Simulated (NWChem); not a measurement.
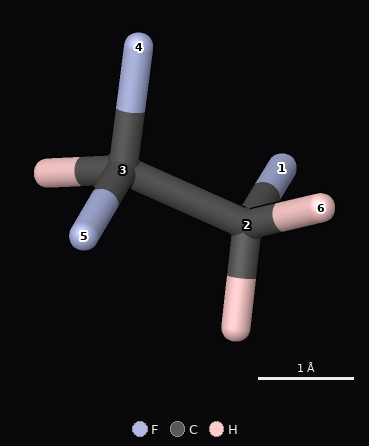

Figure 1. The input geometry (stick view, seen at a tilt; atoms are numbered from 1 in the order of the input). Bond lengths as drawn: C–C 1.51 Å, C–F 1.35 to 1.37 Å and C–H 1.09 Å.

## Single-point calculation, with input and output: C2H3F3 (part 1 of 2)

System: C2H3F3, SMILES FCC(F)F.
Method: CCSD/def2-SVP, RHF (NWChem 7.3.0).

The geometry comes from this level: PBE0-D4/def2-TZVP.

### What the program printed
```
Northwest Computational Chemistry Package (NWChem) 7.3.0
             --------------------------------------------------------

           Job information
           ---------------

    nwchem branch   = 7.3.0
    use scalapack   = T
    input           = input.nw
    prefix          = input.
    data base       = ./input.db
    status          = startup
    nproc           =        1

           Memory information
           ------------------

    heap     =     28835838 doubles =      220.0 Mbytes
    stack    =    115343355 doubles =      880.0 Mbytes
    global   =    144179200 doubles =     1100.0 Mbytes (distinct from heap & stack)
    total    =    288358393 doubles =     2200.0 Mbytes
    verify   = yes
    hardfail = no

           Directory information
           ---------------------

  0 permanent = .
  0 scratch   = .

                                NWChem Input Module
                                -------------------

                                    C2H3F3 ccsd
                                    -----------

 Scaling coordinates for geometry "geometry" by  1.889725989
 (inverse scale =  0.529177249)

                             Geometry "geometry" -> ""
                             -------------------------

 Output coordinates in angstroms (scale by  1.889725989 to convert to a.u.)

  No.       Tag          Charge          X              Y              Z
 ---- ---------------- ---------- -------------- -------------- --------------
    1 F                    9.0000    -1.14280000    -0.68100000     1.16310000
    2 C                    6.0000    -0.18820000     0.19510000     0.71180000
    3 C                    6.0000     0.17290000    -0.15240000    -0.71130000
    4 F                    9.0000     0.82420000    -1.33580000    -0.75650000
    5 F                    9.0000     1.01170000     0.80360000    -1.18220000
    6 H                    1.0000     0.70170000     0.11890000     1.34250000
    7 H                    1.0000    -0.58850000     1.21150000     0.74730000
    8 H                    1.0000    -0.69880000    -0.21700000    -1.37050000

      Atomic Mass
      -----------

      F                 18.998400
      C                 12.000000
      H                  1.007825

 Effective nuclear repulsion energy (a.u.)     191.3597994471

            Nuclear Dipole moment (a.u.)
            ----------------------------
        X                 Y               Z
 ---------------- ---------------- ----------------
    10.5078213595   -18.0453714101   -11.8260942091

            XYZ format geometry
            -------------------
     8
 geometry
 F                    -1.14280000    -0.68100000     1.16310000
 C                    -0.18820000     0.19510000     0.71180000
 C                     0.17290000    -0.15240000    -0.71130000
 F                     0.82420000    -1.33580000    -0.75650000
 F                     1.01170000     0.80360000    -1.18220000
 H                     0.70170000     0.11890000     1.34250000
 H                    -0.58850000     1.21150000     0.74730000
 H                    -0.69880000    -0.21700000    -1.37050000

 ==============================================================================
                                internuclear distances
 ------------------------------------------------------------------------------
       center one      |      center two      | atomic units |  angstroms
 ------------------------------------------------------------------------------
    2 C                |   1 F                |     2.59277  |     1.37204
    3 C                |   2 C                |     2.85115  |     1.50876
    4 F                |   3 C                |     2.55405  |     1.35154
    5 F                |   3 C                |     2.56284  |     1.35620
    6 H                |   2 C                |     2.06622  |     1.09339
    7 H                |   2 C                |     2.06540  |     1.09296
    8 H                |   3 C                |     2.06886  |     1.09480
 ------------------------------------------------------------------------------
                         number of included internuclear distances:          7
 ==============================================================================

 ==============================================================================
                                 internuclear angles
 ------------------------------------------------------------------------------
        center 1       |       center 2       |       center 3       |  degrees
 ------------------------------------------------------------------------------
    1 F                |   2 C                |   3 C                |   109.25
    1 F                |   2 C                |   6 H                |   109.39
    1 F                |   2 C                |   7 H                |   109.17
    3 C                |   2 C                |   6 H                |   109.47
    3 C                |   2 C                |   7 H                |   109.42
    6 H                |   2 C                |   7 H                |   110.13
    2 C                |   3 C                |   4 F                |   110.40
    2 C                |   3 C                |   5 F                |   108.25
    2 C                |   3 C                |   8 H                |   113.01
    4 F                |   3 C                |   5 F                |   107.91
    4 F                |   3 C                |   8 H                |   108.17
    5 F                |   3 C                |   8 H                |   108.96
 ------------------------------------------------------------------------------
                            number of included internuclear angles:         12
 ==============================================================================

 Summary of "ao basis" -> "" (spherical)
 ------------------------------------------------------------------------------
       Tag                 Description            Shells   Functions and Types
 ---------------- ------------------------------  ------  ---------------------
 *                          def2-SVP                  on all atoms

                      Basis "ao basis" -> "ao basis" (spherical)
                      -----
  [basis functions not shown]

 Summary of "ao basis" -> "ao basis" (spherical)
 ------------------------------------------------------------------------------
       Tag                 Description            Shells   Functions and Types
 ---------------- ------------------------------  ------  ---------------------
 F                          def2-SVP                 6       14   3s2p1d
 C                          def2-SVP                 6       14   3s2p1d
 H                          def2-SVP                 3        5   2s1p

                                 NWChem SCF Module
                                 -----------------

                                    C2H3F3 ccsd

  ao basis        = "ao basis"
  functions       =    85
  atoms           =     8
  closed shells   =    21
  open shells     =     0
  charge          =   0.00
  wavefunction    = RHF
  input vectors   = atomic
  output vectors  = ./input.movecs
  use symmetry    = F
  symmetry adapt  = F

 Summary of "ao basis" -> "ao basis" (spherical)
 ------------------------------------------------------------------------------
       Tag                 Description            Shells   Functions and Types
 ---------------- ------------------------------  ------  ---------------------
 F                          def2-SVP                 6       14   3s2p1d
 C                          def2-SVP                 6       14   3s2p1d
 H                          def2-SVP                 3        5   2s1p

 Forming initial guess at       0.0s

      Superposition of Atomic Density Guess
      -------------------------------------

 Sum of atomic energies:        -374.62499218

      Non-variational initial energy
      ------------------------------

 Total energy =    -376.381853
 1-e energy   =    -900.346860
 2-e energy   =     332.605208
 HOMO         =      -0.357984
 LUMO         =       0.123670

 Starting SCF solution at       0.2s

 ----------------------------------------------
         Quadratically convergent ROHF

 Convergence threshold     :          1.000E-08
 Maximum no. of iterations :           80
 Final Fock-matrix accuracy:          1.000E-10
 ----------------------------------------------

              iter       energy          gnorm     gmax       time
             ----- ------------------- --------- --------- --------
                 1     -375.3860700827  1.38D+00  1.85D-01      0.9
                 2     -375.4818120250  3.50D-01  7.19D-02      2.2
                 3     -375.4912766276  2.01D-02  3.90D-03      3.2
                 4     -375.4913169499  1.51D-04  2.71D-05      4.9
                 5     -375.4913169522  7.12D-09  1.46D-09      8.0

       Final RHF  results
       ------------------

         Total SCF energy =   -375.491316952166
      One-electron energy =   -901.885756109904
      Two-electron energy =    335.034639710680
 Nuclear repulsion energy =    191.359799447058

        Time for solution =      7.8s

             Final eigenvalues
             -----------------

              1
    1  -26.3153
    2  -26.3095
    3  -26.2939
    4  -11.4207
    5  -11.3396
    6   -1.6526
    7   -1.5931
    8   -1.5848
    9   -1.0482
   10   -0.9038
   11   -0.7995
   12   -0.7805
   13   -0.7710
   14   -0.7208
   15   -0.7094
   16   -0.6749
   17   -0.6639
   18   -0.6407
   19   -0.6084
   20   -0.5544
   21   -0.5230
   22    0.1877
   23    0.2003
   24    0.2407
   25    0.2582
   26    0.3345
   27    0.3888
   28    0.4325
   29    0.6402
   30    0.6535
   31    0.6948

                       ROHF Final Molecular Orbital Analysis
                       -------------------------------------

 Vector    9  Occ=2.000000D+00  E=-1.048227D+00
              MO Center=  9.8D-03,  5.2D-03,  2.8D-02, r^2= 1.8D+00
   Bfn.  Coefficient  Atom+Function         Bfn.  Coefficient  Atom+Function
  ----- ------------  ---------------      ----- ------------  ---------------
    16      0.379803  2 C  s                 30      0.356582  3 C  s
    15     -0.183176  2 C  s                 29     -0.162828  3 C  s

 Vector   10  Occ=2.000000D+00  E=-9.038367D-01
              MO Center=  1.9D-01, -1.3D-01, -2.5D-01, r^2= 2.7D+00
   Bfn.  Coefficient  Atom+Function         Bfn.  Coefficient  Atom+Function
  ----- ------------  ---------------      ----- ------------  ---------------
    30      0.320650  3 C  s                 16     -0.277399  2 C  s
    47     -0.191128  4 F  py                61      0.183226  5 F  py
    81      0.169441  8 H  s

 Vector   11  Occ=2.000000D+00  E=-7.994813D-01
              MO Center=  3.7D-01, -2.3D-01, -7.1D-01, r^2= 2.1D+00
   Bfn.  Coefficient  Atom+Function         Bfn.  Coefficient  Atom+Function
  ----- ------------  ---------------      ----- ------------  ---------------
    32      0.275185  3 C  px                47     -0.271475  4 F  py
    61      0.215980  5 F  py                62     -0.208168  5 F  pz
    81     -0.180642  8 H  s                 50      0.173965  4 F  py

 Vector   12  Occ=2.000000D+00  E=-7.805449D-01
              MO Center=  5.5D-01, -1.7D-01, -6.0D-01, r^2= 2.4D+00
   Bfn.  Coefficient  Atom+Function         Bfn.  Coefficient  Atom+Function
  ----- ------------  ---------------      ----- ------------  ---------------
    60      0.277146  5 F  px                46     -0.275390  4 F  px
    33      0.251908  3 C  py                61      0.213102  5 F  py
    49      0.178766  4 F  px                63     -0.178658  5 F  px
    48      0.159109  4 F  pz

 Vector   13  Occ=2.000000D+00  E=-7.709622D-01
              MO Center=  1.6D-01, -2.7D-01, -1.4D-01, r^2= 2.8D+00
   Bfn.  Coefficient  Atom+Function         Bfn.  Coefficient  Atom+Function
  ----- ------------  ---------------      ----- ------------  ---------------
    62     -0.248122  5 F  pz                 5      0.235569  1 F  py
    48     -0.224170  4 F  pz                20     -0.204534  2 C  pz
    47      0.200863  4 F  py                34      0.179046  3 C  pz
    61     -0.167159  5 F  py                 4      0.165194  1 F  px
    65      0.162895  5 F  pz                 8     -0.154524  1 F  py

 Vector   14  Occ=2.000000D+00  E=-7.207987D-01
              MO Center= -4.8D-01, -2.4D-01,  6.5D-01, r^2= 2.3D+00
   Bfn.  Coefficient  Atom+Function         Bfn.  Coefficient  Atom+Function
  ----- ------------  ---------------      ----- ------------  ---------------
     4      0.359191  1 F  px                 5     -0.251020  1 F  py
     7     -0.241331  1 F  px                60     -0.212513  5 F  px
     6      0.190980  1 F  pz                 8      0.169426  1 F  py
    18     -0.162585  2 C  px

 Vector   15  Occ=2.000000D+00  E=-7.094254D-01
              MO Center= -4.1D-01, -3.6D-01,  6.2D-01, r^2= 2.5D+00
   Bfn.  Coefficient  Atom+Function         Bfn.  Coefficient  Atom+Function
  ----- ------------  ---------------      ----- ------------  ---------------
     6      0.396622  1 F  pz                 9     -0.270002  1 F  pz
     4     -0.234745  1 F  px                46     -0.230378  4 F  px
    19     -0.206168  2 C  py                61      0.184370  5 F  py
     7      0.158904  1 F  px                49      0.159527  4 F  px
    18     -0.153511  2 C  px
```

The NWChem run behind this (8 atoms in its input) took 82 s of wall time on one thread of Intel Xeon Platinum 8488C (Sapphire Rapids). The command was `nwchem input.nw > input.out`. The host was shared, so the time is rough.
